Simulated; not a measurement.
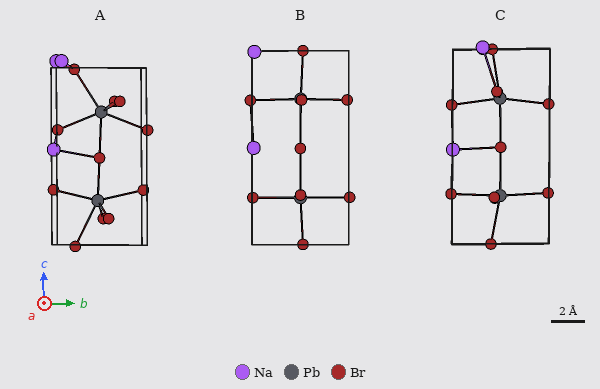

3 geometries from one relaxation of crystalline NaPbBr₃ (built on the cubic perovskite type), in shuffled order. The picture is a ball-and-stick view of the cell of the calculation, seen along the a axis.

Case: shaken.

Theory: DFT, PBEsol, plane waves, PAW. (plane-wave cutoff 420 eV; k-point mesh 4 × 4 × 2; occupations fermi dirac; smearing width 0.05 eV; no spin polarisation; cell and atoms relaxed; force threshold 0.01 eV/Å; at most 120 steps)

Q: Order the frames from highest to lowest energy.

A: B, C, A. They are steps 0, 15, 47, at +1.538 eV per cell of the calculation, +0.221 eV per cell of the calculation relative to the last. A Br atom moves most relative to the cell: 1.63 Å roughly along −b. Largest moves by element: Br 1.63 Å, Na 0.53 Å, Pb 0.22 Å. The drawn cell changes as follows: a 5.877 → 5.490 Å (−6.6 %), b 5.898 → 5.491 Å (−6.9 %), c 11.809 → 10.790 Å (−8.6 %), α 89.8° → 90.4°, γ 89.9° → 83.2°; the volume changes by −21.1 %. Near-neighbour distances that change, for instance: Br–Na 4.347 → 2.992 Å, Br–Na 4.300 → 2.991 Å, Br–Na 4.201 → 2.937 Å, Br–Na 4.146 → 2.949 Å. New near contacts form, among them: Br–Na (3.98 → 2.94 Å), Br–Na (4.13 → 2.95 Å), Br–Na (4.15 → 2.95 Å), Br–Na (4.16 → 3.30 Å). Among the angles between lasting bonds that change: Pb–Br–Pb 177.6° → 121.5°, Br–Pb–Br 88.3° → 143.0°, Br–Pb–Br 88.6° → 142.9°. The space group (tolerance 0.01 Å) goes from P1 (No. 1) to Cc (No. 9). Over 42 accepted moves (47 points after the start) the energy falls by 1.538 eV per cell of the calculation. The largest force component goes from 0.42 to 0.0029 eV/Å. Pressure: −0.36 GPa at the start and 0.00 GPa at the end. The line search rejected the trial steps at points 29, 34, 39, 43 of the run, counted from 0. The SCF was repeated once at an unchanged geometry on a basis and grid sized afresh for the cell, which shifted the energy by 5.7 meV per cell of the calculation at most.

A run of the PBEsol relaxation behind this (10 atoms in its input) took 13 min on 2 threads of Arm Neoverse V1, with a peak memory of 0.73 GiB. The command was `dft run input.yaml --threads 2 --pin off --max-ram 2211MiB --backend cpu --events-out ev --progress --plain --runs-dir out`. The host was shared with other jobs. The program was a development build.
